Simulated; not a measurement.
**Single-point calculation of Ti3O**

System: Ti3O (4 atoms in the cell).
Method: DFT, r2SCAN, plane waves, PAW.

The structure was made by swapping elements on the sites of another compound; it need not be a known phase.

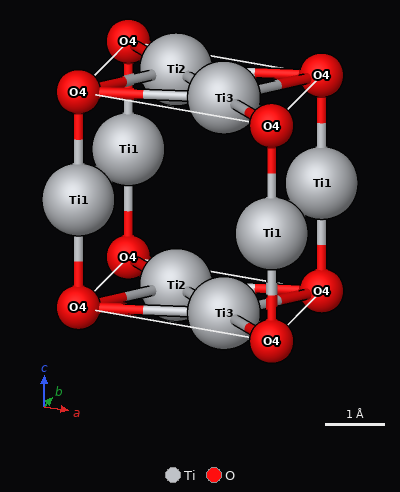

*The structure as given in the input (ball-and-stick view of the cell of the calculation, seen slightly off an axis; atoms are numbered from 1 in the order of the input).*

Near neighbours in the crystal (not all of them lie inside the picture): Ti has 2 O at 1.88 Å; Ti has 3 O at 2.53 Å and 3 Ti at 2.53 Å; O has 8 Ti at 1.88 to 2.53 Å.

## Input
```yaml
crystal:
  lattice:
    - [4.3848113408, 0.0, 0.0]
    - [-2.1924056704, 3.7973580119, 0.0]
    - [0.0, 0.0, 3.7562033102]
  atoms:
    - { symbol: Ti, position: [0.0, 0.0, 0.5] }
    - { symbol: Ti, position: [0.3333333333, 0.6666666667, 0.0], spin: 0.68 }
    - { symbol: Ti, position: [0.6666666667, 0.3333333333, 0.0], spin: 0.68 }
    - { symbol: O, position: [0.0, 0.0, 0.0] }
basis:
  ecutwfc: "520 ev"
kpoints:
  mp_grid: { grid: [12, 12, 12] }
hamiltonian:
  xc: r2scan
scf:
  occupations: { method: gaussian, width: 0.1 }
  max_iter: 60
output:
  forces: true
  eigenvalues: true
  stress: true
magnetization:
  spin_polarized: true
```

Launched with:
```bash
dft run input.yaml --threads 1 --pin off --max-ram 2560MiB --backend cpu --events-out ev --progress --plain --runs-dir out
```

## The program's output
```
Error: YAML parse error: error: line 12 column 12: unknown unit factor `ev` — a unit is read by its exact case: `eV` is a unit here, `ev` is not
  --> <input>:12:12
   |
10 |     - { symbol: O, position: [0.0, 0.0, 0.0] }
11 | basis:
12 |   ecutwfc: "520 ev"
   |            ^ unknown unit factor `ev` — a unit is read by its exact case: `eV` is a unit here, `ev` is not
13 | kpoints:
14 |   mp_grid: { grid: [12, 12, 12] }
   |
```

## Outcome

```csv
quantity,value
outcome,refused by the program
space group (tolerance 0.01 Å),P6/mmm (191)
hardware,"1 thread of Intel Xeon (Granite Rapids), 192 GiB of memory available, shared host"
```

## What went wrong

The input was spoiled on purpose: a cutoff in the wrong unit (`basis.ecutwfc`). The program refused the input: “YAML parse error: error: line 12 column 12: unknown unit factor `ev` — a unit is read by its exact case: `eV` is a unit here, `ev` is not --> <input>:12:12 | 10 | - { symbol: O, position: [0.0, 0.0, 0.0] } 11 | basis: 12 | ecutwfc: "520 ev" | ^ unknown unit factor `ev` — a unit is read by its exact case: `eV` is a …”

The run behind this (4 atoms in its input) lasted 0.02 s of wall time on one thread of Intel Xeon 6975P-C (Granite Rapids). The machine was shared, and the program was a development build.
